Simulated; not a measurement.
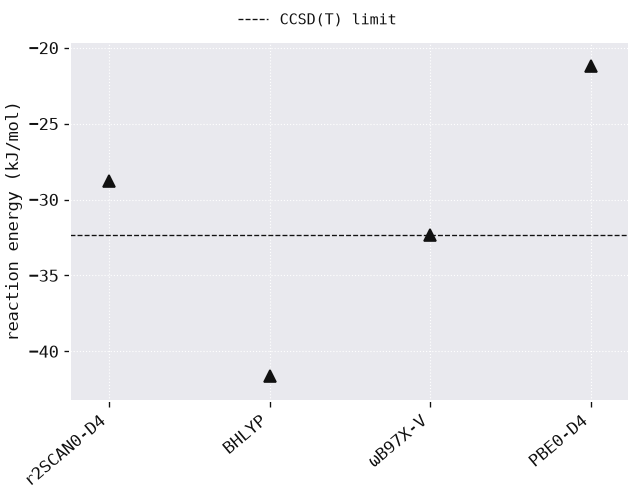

Electronic reaction energy of CH₈GeSSi ([SiH3]S[CH2][GeH3]) + BHOCl₂ (OB(Cl)Cl) → BSiH₃OCl₂ ([SiH3]OB(Cl)Cl) + CH₆GeS (S[CH2][GeH3]) (SMILES in brackets) at several levels (functionals in def2-TZVPP unless a basis is named), isolated molecules at PBE0-D4 triple-zeta geometries, minima by their frequencies, no zero-point or thermal terms. The line is frozen-core CCSD(T) at the basis limit (MP2 extrapolated from triple and quadruple zeta, plus CCSD(T) less MP2 in a smaller set). No dispersion term is added to BHLYP.

**What range do the values span, the line included?**

From −41.7 kJ/mol (BHLYP) to −21.2 kJ/mol (PBE0-D4).

**What do zero-point energy and temperature add?**

Zero-point change −5.8 kJ/mol; at 298.15 K and 1 bar the CCSD(T) limit plus thermal terms gives an enthalpy of reaction of −37.7 and a free energy of −37.6 kJ/mol (harmonic PBE0-D4 modes, ideal gas).

Known limits of this run: no scalar relativity up to krypton; outer-core shells are correlated without core-valence functions, which makes the correlated values less sure; one conformer of each flexible molecule.
